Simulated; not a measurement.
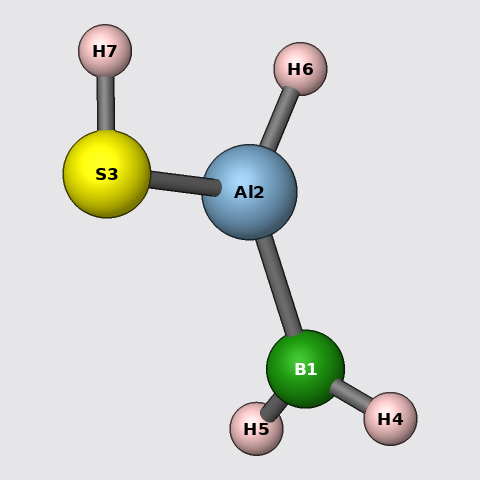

The questions are on Mulliken charges. The geometry was computed by an optimisation with PBE-D4/def2-SVP. No frequency run is at hand to confirm it as a minimum. Properties computed with RKS PBE-D4/def2-SVP.

Give the Mulliken charges atom by atom.

| atom | value (e) |
| --- | --- |
| B1 | −0.20 |
| Al2 | 0.42 |
| S3 | −0.28 |
| H4 | 0.03 |
| H5 | 0.03 |
| H6 | −0.12 |
| H7 | 0.10 |

Mulliken values depend strongly on the basis set and can even reverse the polarity of a bond.

The run behind this (7 atoms in its input) took 25 s of wall time on 2 threads of Arm Neoverse V2. The host was shared, so the time is rough. The program was a development build.
